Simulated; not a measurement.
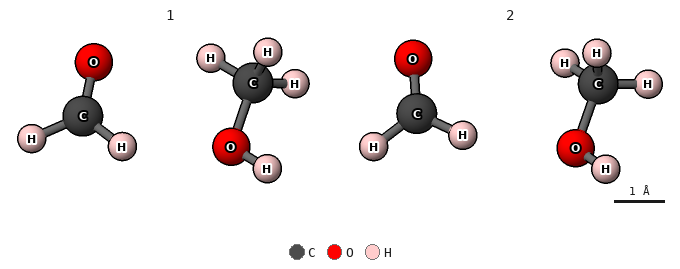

Two geometries of C$_{2}$H$_{6}$O$_{2}$ (coarse preliminary run), drawn at one scale. One is the start of a relaxation, the other its converged end. A ball-and-stick model, seen at a tilt.

All numbers below come from RKS PBE-D4/def2-SVP. (force threshold 0.03 eV/Å; at most 250 steps)

Question: Which one is relaxed?

Answer: Structure 1 is the relaxed one. After 20 accepted moves (24 points after the start) the energy has fallen by 2.74 kcal/mol. Largest force component: 1.6 eV/Å at the start, 0.028 eV/Å at the end. The line search rejected the trial steps at points 8, 15, 18, 20 of the run, counted from 0. The atom that moves furthest after the best rigid fit is an O atom (0.43 Å). Largest moves by element: O 0.43 Å, H 0.41 Å, C 0.14 Å. Some distances before and after: C–H 1.101 → 1.126 Å, C–H 1.088 → 1.108 Å, C–O 1.196 → 1.214 Å, H–O 0.963 → 0.974 Å. Cost: 13 s on 4 threads of Arm Neoverse V2, with other jobs on the host.

Limits of the set-up: the start holds two separate molecules, 2.3 Å apart at their closest, whose relative position is a soft coordinate.
